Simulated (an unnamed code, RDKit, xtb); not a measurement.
# C3H2BrClN2: which of the isomers drawn lies lowest?

A sample of isomers of C3H2BrClN2 is drawn. Aim: find which of them has the lowest free energy at 298.15 K, then its properties. The sample is small against all isomers, and the most stable one of this formula need not be in it.

Plan: many cheap relaxations first (GFN2-xTB), then density-functional screening, relaxation at PBE0-D3(BJ)/def2-SVP, vibrations (at GFN2-xTB) and a final energy. The numbers are computed, not measured.

## (1) Candidates

Isomers were taken from a list of plausible structures; this is a sample, not all of them. That gives 4 candidates.

Candidates are built by distance geometry, with a force field where one applies, in up to four conformers (letters a to d).

## (2) Search with GFN2-xTB

All 4 starts are relaxed the same way. One of them, c112a (taken from a list of plausible isomers, embedded by distance geometry and MMFF94), in full:

The input, start.xyz:

```xyz
9
c112a
C      0.367749    -0.579667    -0.587173
C     -1.399733    -0.020807     0.446459
C     -1.715767    -0.046160    -0.888653
Br    -3.417134     0.344071    -1.669968
Cl     1.925068    -0.975632    -1.111222
N     -0.106152    -0.367013     0.580816
N     -0.594479    -0.367352    -1.551336
H     -2.026365     0.172840     1.294992
H     -0.498248    -0.466303    -2.591823
```

On the command line:

```bash
$ xtb start.xyz --gfn 2 --opt
```

Output:

```text
* xtb version 6.7.1
   ID    Z sym.   atoms
    1    6 C      1-3
    2   35 Br     4
    3   17 Cl     5
    4    7 N      6, 7
    5    1 H      8, 9

           -------------------------------------------------
          |                Calculation Setup                |
           -------------------------------------------------

          program call               : xtb start.xyz --gfn 2 --opt
          coordinate file            : start.xyz
          omp threads                :                     2

           -------------------------------------------------
          |                 G F N 2 - x T B                 |
           -------------------------------------------------

      * Hamiltonian:
        H0-scaling (s, p, d)           1.850000    2.230000    2.230000
        zeta-weighting                 0.500000
      * Dispersion:
        s8                             2.700000
        a1                             0.520000
        a2                             5.000000
        s9                             5.000000
      * Repulsion:
        kExp                           1.500000    1.000000
        rExp                           1.000000
      * Coulomb:
        alpha                          2.000000
        third order                    shell-resolved
        anisotropic                    true
        a3                             3.000000
        a5                             4.000000
        cn-shift                       1.200000
        cn-exp                         4.000000
        max-rad                        5.000000

          ...................................................
          :                      SETUP                      :
          :.................................................:
          :  # basis functions                  42          :
          :  # atomic orbitals                  40          :
          :  # shells                           18          :
          :  # electrons                        38          :
          :  max. iterations                   250          :
          :  Hamiltonian                  GFN2-xTB          :
          :  restarted?                      false          :
          :  GBSA solvation                  false          :
          :  PC potential                    false          :
          :  electronic temp.          300.0000000     K    :
          :  accuracy                    1.0000000          :
          :  -> integral cutoff          0.2500000E+02      :
          :  -> integral neglect         0.1000000E-07      :
          :  -> SCF convergence          0.1000000E-05 Eh   :
          :  -> wf. convergence          0.1000000E-03 e    :
          :  Broyden damping             0.4000000          :
          :  net charge                          0          :
          :  unpaired electrons                  0          :
          ...................................................

[... 7 lines left out ...]
   *** convergence criteria satisfied after 15 iterations ***
[... 28 lines left out ...]
         :: total energy             -21.919728388110 Eh    ::
[... 39 lines left out ...]
          :   energy convergence         0.5000000E-05 Eh   :
          :   grad. convergence          0.1000000E-02 Eh/α :
[... 26 lines left out ...]
 * total energy  :   -21.9197284 Eh     change       -0.3474376E-09 Eh
[... 16 lines left out ...]
 * total energy  :   -21.9236344 Eh     change       -0.3906056E-02 Eh
[... 16 lines left out ...]
 * total energy  :   -21.9245871 Eh     change       -0.9526407E-03 Eh
[... 16 lines left out ...]
 * total energy  :   -21.9247114 Eh     change       -0.1243250E-03 Eh
[... 16 lines left out ...]
 * total energy  :   -21.9247513 Eh     change       -0.3985422E-04 Eh
[... 18 lines left out ...]
 * total energy  :   -21.9247544 Eh     change       -0.3129305E-05 Eh
[... 4 lines left out ...]
   *** GEOMETRY OPTIMIZATION CONVERGED AFTER 6 ITERATIONS ***
[... 2 lines left out ...]
 total energy gain   :        -0.0050260 Eh       -3.1539 kcal/mol
[... 15 lines left out ...]
 final structure:
[... 35 lines left out ...]
          |                Final Singlepoint                |
[... 18 lines left out ...]
          :  -> SCF convergence          0.1000000E-05 Eh   :
          :  -> wf. convergence          0.1000000E-03 e    :
[... 10 lines left out ...]
   *** convergence criteria satisfied after 3 iterations ***
[... 28 lines left out ...]
         :: total energy             -21.924754395015 Eh    ::
[... 48 lines left out ...]
 ---------------------------------------------------------------------------
     #   Z sym  total        # sym  WBO       # sym  WBO       # sym  WBO
 ---------------------------------------------------------------------------
     1   6 C    3.914 --     6 N    1.513     7 N    1.220     5 Cl   1.012
     2   6 C    3.967 --     3 C    1.543     6 N    1.275     8 H    0.967
     3   6 C    3.894 --     2 C    1.543     7 N    1.172     4 Br   1.009
[... 5 lines of this table left out ...]
     9   1 H    0.960 --     7 N    0.930
 ---------------------------------------------------------------------------

Topologies differ in total number of bonds
Writing topology from bond orders to xtbtopo.mol

molecular dipole:
                 x           y           z       tot (Debye)
 q only:       -0.129      -0.000      -0.496
   full:        0.274      -0.111      -0.610       1.722
molecular quadrupole (traceless):
                xx          xy          yy          xz          yz          zz
 q only:       -5.524       1.668       0.604      -2.280       1.442       4.920
  q+dip:       -9.443       2.505       2.932      -6.731       2.675       6.511
   full:       -8.209       2.281       3.286      -6.510       2.496       4.923

           -------------------------------------------------
          |                Geometry Summary                 |
           -------------------------------------------------

      molecular mass/u    :      181.4179610
   center of mass at/Å    :       -1.3567788      -0.1489099      -1.1234208
  moments of inertia/u·Å² :        0.8942047E+02   0.8425049E+03   0.9319251E+03
rotational constants/cm⁻¹ :        0.1885210E+00   0.2000894E-01   0.1808904E-01

 * 9 selected distances

     #   Z          #   Z                                           value/Å
     2   6 C        3   6 C                                       1.3650929
     3   6 C        4  35 Br                                      1.8670785 (max)
     1   6 C        5  17 Cl                                      1.6896190
     1   6 C        6   7 N                                       1.3011700
     2   6 C        6   7 N                                       1.3585806
     1   6 C        7   7 N                                       1.3593626
     3   6 C        7   7 N                                       1.3732190
     2   6 C        8   1 H                                       1.0698591
     7   7 N        9   1 H                                       1.0082974 (min)

 * 6 distinct bonds (by element types)

   Z      Z             #   av. dist./Å        max./Å        min./Å
   1 H    6 C           1     1.0698591     1.0698591     1.0698591
   6 C    6 C           1     1.3650929     1.3650929     1.3650929
   1 H    7 N           1     1.0082974     1.0082974     1.0082974
   6 C    7 N           4     1.3480830     1.3732190     1.3011700
   6 C   17 Cl          1     1.6896190     1.6896190     1.6896190
   6 C   35 Br          1     1.8670785     1.8670785     1.8670785

optimized geometry written to: xtbopt.xyz

           -------------------------------------------------
          | TOTAL ENERGY              -21.924754395015 Eh   |
          | GRADIENT NORM               0.000720750177 Eh/α |
          | HOMO-LUMO GAP               4.291741736415 eV   |
           -------------------------------------------------

------------------------------------------------------------------------
------------------------------------------------------------------------
 total:
```

## (3) The minima found

4 of the 4 relaxations converged. 4 distinct structures remain:

```tsv
label	start	SMILES after	spin	energy (kcal/mol)
c112a	drawn	Clc1ncc(Br)[nH]1	singlet	0.0
c884a	drawn	Clc1nc[nH]c1Br	singlet	1.4
c788a	drawn	Clc1cc(Br)[nH]n1	singlet	12.4
c246a	drawn	Clc1n[nH]cc1Br	singlet	13.2
```

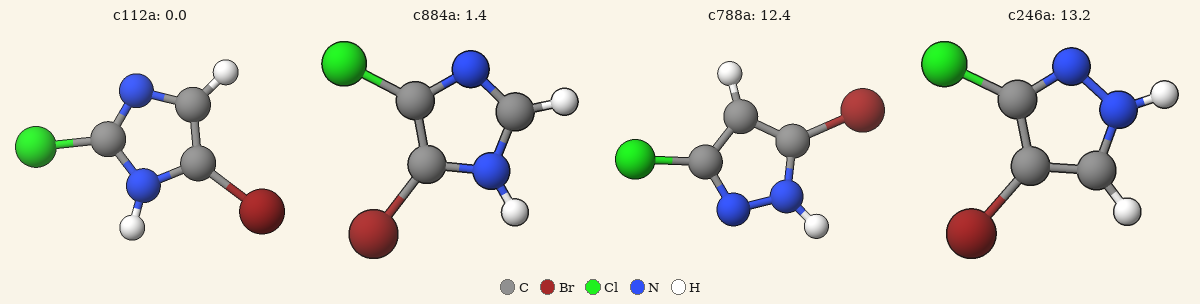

The 4 lowest minima that did not fall apart, with their GFN2-xTB energies in kcal/mol.

## (4) Screening with a density functional

A choice of the minima (the low ones first, few conformers of a pattern, up to a cap) and the lowest that fell apart get a single point at r2SCAN-D4/def2-SVP on the tight-binding geometry, and one at HF/STO-3G for comparison. The lowest singlets are also tried as triplets at the same geometry (label ending in t). The first, c112a:

The input, input.yaml:

```yaml
crystal:
  periodic: [false, false, false]
  atoms:
    - {symbol: C, position_ang: [0.351005, -0.555912, -0.635031]}
    - {symbol: C, position_ang: [-1.397525, -0.038897, 0.459690]}
    - {symbol: C, position_ang: [-1.746894, -0.033937, -0.859930]}
    - {symbol: Br, position_ang: [-3.359585, 0.326035, -1.729200]}
    - {symbol: Cl, position_ang: [1.925197, -0.985642, -1.073284]}
    - {symbol: N, position_ang: [-0.084176, -0.366338, 0.576465]}
    - {symbol: N, position_ang: [-0.619068, -0.367953, -1.568570]}
    - {symbol: H, position_ang: [-1.995495, 0.169561, 1.321998]}
    - {symbol: H, position_ang: [-0.538520, -0.452939, -2.570046]}
basis:
  gaussian: {orbitals: def2-SVP}
hamiltonian: {xc: r2scan, dispersion: d4}
scf: {lower_state_search: off}
```

On the command line:

```bash
$ dft run input.yaml --threads 2 --pin off --max-ram 4350MiB --events-out events.jsonl --progress --plain --runs-dir runs
```

Output:

```text
Warning: RAYON_NUM_THREADS=2 ignored (pool sized by the plan → 2); use --threads N
Functional definition: r2SCAN
  name "r2SCAN"
  parameter k0 = 0.174
  parameter k1 = 0.065
  parameter a1 = 4.9479
  exchange = r2scan_x(k0 = k0, k1 = k1, a1 = a1)
  correlation = r2scan_c
these checks for a lower state are left out or cut short: stability, starts, cluster_reference, orbital_swaps, neighbouring_geometries, increment
1474 factors; their error is unknown
mean field evaluation 1: about -88661.3881 eV, gradient 6.2e1 eV
mean field evaluation 2: about -88610.6064 eV, gradient 1.5e2 eV
mean field evaluation 4: about -88670.1949 eV, gradient 1.7e1 eV
mean field evaluation 8: about -88670.8290 eV, gradient 1.2e-1 eV
mean field evaluation 16: about -88670.6973 eV, gradient 5.2e-4 eV
mean field -88670.69727242 eV, -3258.5880216042 hartree, gradient 7.7e-6 eV, S^2 0.000000; 0 other end points of the search recorded, 0 dependent functions left out
reference -88670.69727976 eV, -3258.5880218740 hartree; 43, 43 occupied and 87, 87 virtual orbitals, 1474 factors
Total energy: -88670.77357072 eV, -3258.5908255148 hartree
Checks for a lower state left out: stability, starts, cluster_reference, orbital_swaps, neighbouring_geometries, increment
```

It took 2.7 s on 2 threads of Intel Xeon at 2.70GHz, shared host.

Relative energies in kcal/mol, each column from its lowest structure that stays in one piece:

```tsv
label	SMILES	spin	GFN2-xTB	HF/STO-3G	r2SCAN-D4/def2-SVP
c112a	Clc1ncc(Br)[nH]1	singlet	0.0	0.7	0.0
c884a	Clc1nc[nH]c1Br	singlet	1.4	0.0	0.1
c788a	Clc1cc(Br)[nH]n1	singlet	12.4	7.1	10.7
c246a	Clc1n[nH]cc1Br	singlet	13.2	8.2	11.3
c884at	Clc1nc[nH]c1Br	triplet	–	–	96.2
c112at	Clc1ncc(Br)[nH]1	triplet	–	–	97.8
c788at	Clc1cc(Br)[nH]n1	triplet	–	–	113.0
```

## (5) Third filter: density-functional geometries

4 candidates are relaxed at PBE0-D3(BJ)/def2-SVP (chosen among the lowest in one piece). The first, c112a:

input.yaml, as its differences from that of step 4:

```diff
@@ -13,4 +13,10 @@
 basis:
-  gaussian: {orbitals: def2-SVP}
-hamiltonian: {xc: r2scan, dispersion: d4}
-scf: {lower_state_search: off}
+  gaussian:
+    orbitals: def2-SVP
+hamiltonian:
+  xc: {name: PBE0}
+  dispersion: d3bj
+scf:
+  lower_state_search: "off"
+relax:
+  f_tol: 0.006
```

On the command line:

```bash
$ dft run input.yaml --threads 2 --pin off --max-ram 4350MiB --events-out events.jsonl --progress --plain --runs-dir runs
```

Output:

```text
Warning: RAYON_NUM_THREADS=2 ignored (pool sized by the plan → 2); use --threads N
The last accepted step is kept in runs//last_step.txt (removed where the run ends without a failure and the disk answers)
Functional definition: PBE0
  name "PBE0"
  parameter a = 0.25
  parameter kappa = 0.804
  parameter beta = 0.06672455060314922
  exchange = (1 - a)*pbe_x(kappa = kappa, mu = beta*pi^2/3) + a*exact_x
  correlation = pbe_c(beta = beta)
these checks for a lower state are left out or cut short: stability, starts, cluster_reference, orbital_swaps, neighbouring_geometries, increment
1443 factors; integrals over basis functions are off by at most 6.2e-4 eV
mean field evaluation 1: about -88649.2744 eV, gradient 5.3e1 eV
mean field evaluation 2: about -88636.7975 eV, gradient 8.9e1 eV
mean field evaluation 4: about -88655.7849 eV, gradient 8.5e0 eV
mean field evaluation 8: about -88656.0035 eV, gradient 7.0e-1 eV
mean field evaluation 16: about -88656.0046 eV, gradient 1.1e-4 eV
mean field -88656.00459434 eV, -3258.0480756439 hartree, gradient 2.8e-6 eV, S^2 0.000000; 0 other end points of the search recorded, 0 dependent functions left out
the calculation of the forces begins
reference -88656.00461751 eV, -3258.0480764951 hartree; 43, 43 occupied and 87, 87 virtual orbitals, 1443 factors
relax step   1: F+E_penalty+E_count = -88656.25493107 eV  Δ(F+E_penalty+E_count) = +0.000e0 eV  max|allowed force component| = 5.952e-1 eV/Å  Δτ_max = 0.0000 Å  (18 SCF iters, accepted)
these checks for a lower state are left out or cut short: stability, starts, cluster_reference, orbital_swaps, neighbouring_geometries, increment
1443 factors; integrals over basis functions are off by at most 6.3e-4 eV
mean field -88656.02101245 eV, -3258.0486789982 hartree, gradient 1.4e-6 eV, S^2 0.000000; 0 other end points of the search recorded, 0 dependent functions left out
the calculation of the forces begins
reference -88656.02103568 eV, -3258.0486798518 hartree; 43, 43 occupied and 87, 87 virtual orbitals, 1443 factors
relax step   2: F+E_penalty+E_count = -88656.27165279 eV  Δ(F+E_penalty+E_count) = -1.672e-2 eV  max|allowed force component| = 2.453e-1 eV/Å  Δτ_max = 0.0172 Å  (23 SCF iters, accepted)
these checks for a lower state are left out or cut short: stability, starts, cluster_reference, orbital_swaps, neighbouring_geometries, increment
1443 factors; integrals over basis functions are off by at most 6.4e-4 eV
mean field evaluation 32: about -88656.0244 eV, gradient 1.0e-4 eV
mean field -88656.02443434 eV, -3258.0488047505 hartree, gradient 1.4e-6 eV, S^2 0.000000; 0 other end points of the search recorded, 0 dependent functions left out
the calculation of the forces begins
reference -88656.02445760 eV, -3258.0488056051 hartree; 43, 43 occupied and 87, 87 virtual orbitals, 1443 factors
relax step   3: F+E_penalty+E_count = -88656.27510134 eV  Δ(F+E_penalty+E_count) = -3.449e-3 eV  max|allowed force component| = 7.147e-2 eV/Å  Δτ_max = 0.0119 Å  (23 SCF iters, accepted)
[... 5 lines left out ...]
relax step   4: F+E_penalty+E_count = -88656.27520274 eV  Δ(F+E_penalty+E_count) = -1.014e-4 eV  max|allowed force component| = 4.336e-2 eV/Å  Δτ_max = 0.0048 Å  (16 SCF iters, accepted)
[... 5 lines left out ...]
relax step   5: F+E_penalty+E_count = -88656.27535633 eV  Δ(F+E_penalty+E_count) = -1.536e-4 eV  max|allowed force component| = 9.511e-3 eV/Å  Δτ_max = 0.0029 Å  (15 SCF iters, accepted)
these checks for a lower state are left out or cut short: stability, starts, cluster_reference, orbital_swaps, neighbouring_geometries, increment
1443 factors; integrals over basis functions are off by at most 6.3e-4 eV
mean field -88656.02482803 eV, -3258.0488192181 hartree, gradient 2.6e-6 eV, S^2 0.000000; 0 other end points of the search recorded, 0 dependent functions left out
the calculation of the forces begins
reference -88656.02485128 eV, -3258.0488200726 hartree; 43, 43 occupied and 87, 87 virtual orbitals, 1443 factors
relax step   6: F+E_penalty+E_count = -88656.27535786 eV  Δ(F+E_penalty+E_count) = -1.528e-6 eV  max|allowed force component| = 5.207e-3 eV/Å  Δτ_max = 0.0003 Å  (13 SCF iters, accepted)
Total energy: -88656.27538112 eV, -3258.0580268742 hartree
Atom 0 at     0.353348    -0.556187    -0.630920 Å, force     0.000250    -0.000394    -0.005207 eV/Å
Atom 1 at    -1.396289    -0.038515     0.460795 Å, force    -0.004403     0.001262     0.001318 eV/Å
Atom 2 at    -1.753520    -0.031787    -0.864987 Å, force     0.001776    -0.000310     0.002464 eV/Å
Atom 3 at    -3.359503     0.324723    -1.719984 Å, force     0.001097    -0.000248     0.000709 eV/Å
Atom 4 at     1.936344    -0.991107    -1.095176 Å, force     0.000764    -0.000220    -0.000531 eV/Å
Atom 5 at    -0.073831    -0.369323     0.581842 Å, force    -0.001433     0.000467     0.002535 eV/Å
Atom 6 at    -0.618353    -0.367036    -1.563539 Å, force     0.001619    -0.000339     0.000405 eV/Å
Atom 7 at    -2.025251     0.177520     1.321768 Å, force    -0.000400     0.000157     0.000844 eV/Å
Atom 8 at    -0.528007    -0.454311    -2.567707 Å, force     0.000731    -0.000376    -0.002538 eV/Å
Dipole moment:    -0.191064     0.012922    -0.563291 e Å
Checks for a lower state left out: stability, starts, cluster_reference, orbital_swaps, neighbouring_geometries, increment
```

Wall time 22 s (2 threads of Intel Xeon at 2.70GHz, shared host).

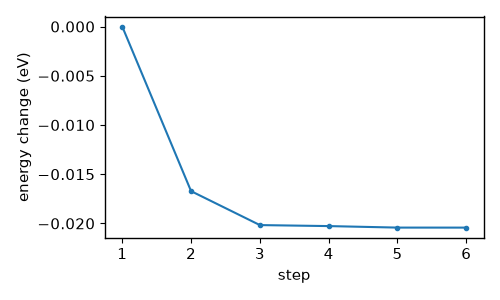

Energy along the run, all evaluated steps.

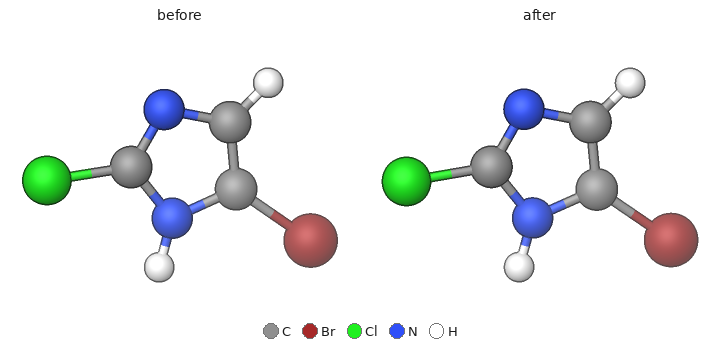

Before and after, at one scale.

After the run. Bond lengths: C2–C3 1.373 Å, C3–Br4 1.854 Å, C1–Cl5 1.706 Å, C1–N6 1.299 Å, C2–N6 1.369 Å, C1–N7 1.360 Å, C3–N7 1.374 Å, C2–H8 1.088 Å, N7–H9 1.012 Å. Some angles: C2–C3–Br4 132.2°, C2–C3–N7 105.9°, Br4–C3–N7 121.9°, C3–C2–N6 109.8°, Cl5–C1–N6 126.6°, Cl5–C1–N7 120.8°, N6–C1–N7 112.7°, C1–N6–C2 105.7°, C1–N7–C3 106.0°, C3–C2–H8 127.8°.

## (6) The relaxed candidates

```tsv
label	spin	r2SCAN-D4/def2-SVP (kcal/mol)	PBE0-D3(BJ)/def2-SVP, relaxed (kcal/mol)	time
c884a	singlet	0.1	0.0	23 s
c112a	singlet	0.0	0.0	22 s
c788a	singlet	10.7	10.8	23 s
c246a	singlet	11.3	11.1	22 s
```

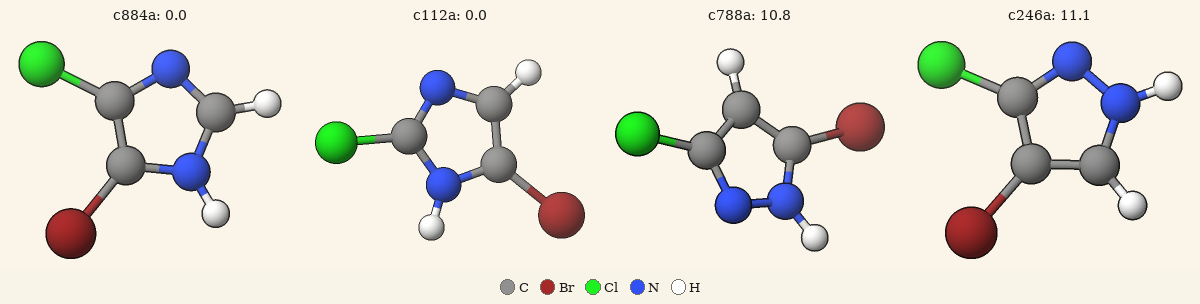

The relaxed structures, with energies at PBE0-D3(BJ)/def2-SVP in kcal/mol.

(Continued in part 2 of 2.)
